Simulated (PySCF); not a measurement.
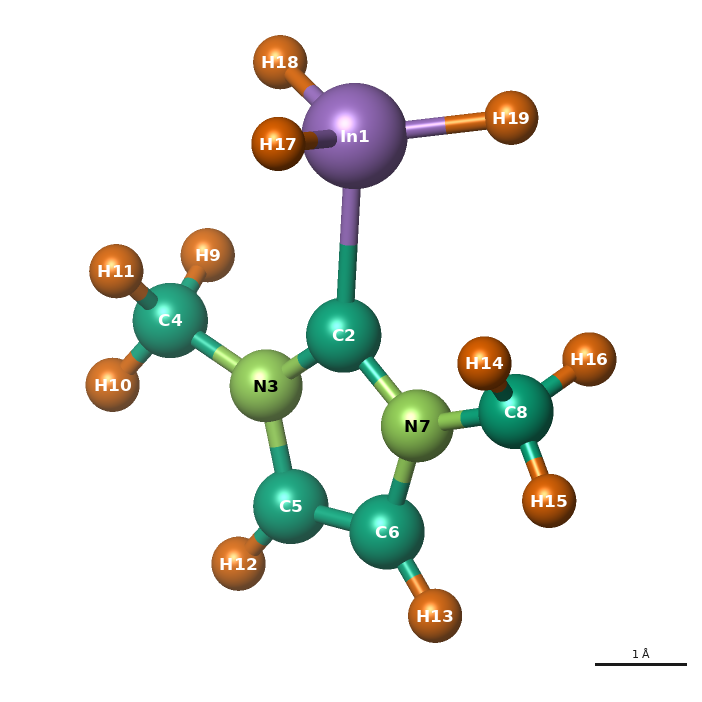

Computed geometry: PBE0-D3(BJ)/def2-SVP optimisation. No frequency run is at hand to confirm it as a minimum.

Estimate the angles In1–C2–N7, C2–In1–H18, C2–N3–C4, C2–N3–C5, C2–N7–C8, N3–C5–C6, N3–C5–H12, C5–C6–N7, C6–C5–H12, N7–C8–H14, N7–C8–H15, N7–C8–H16.

```json
{"angle": "In1–C2–N7", "degrees": "126.6"}
{"angle": "C2–In1–H18", "degrees": "101.3"}
{"angle": "C2–N3–C4", "degrees": "123.8"}
{"angle": "C2–N3–C5", "degrees": "111.2"}
{"angle": "C2–N7–C8", "degrees": "123.7"}
{"angle": "N3–C5–C6", "degrees": "106.4"}
{"angle": "N3–C5–H12", "degrees": "122.8"}
{"angle": "C5–C6–N7", "degrees": "106.4"}
{"angle": "C6–C5–H12", "degrees": "130.8"}
{"angle": "N7–C8–H14", "degrees": "109.7"}
{"angle": "N7–C8–H15", "degrees": "109.1"}
{"angle": "N7–C8–H16", "degrees": "110.6"}
```

Run time: the PBE0-D3(BJ)/def2-SVP geometry optimisation behind this (19 atoms in its input) took 3.1 min (wall time) on one thread of Arm Neoverse V2, with a peak memory of 0.8 GiB. The host was shared with other jobs.
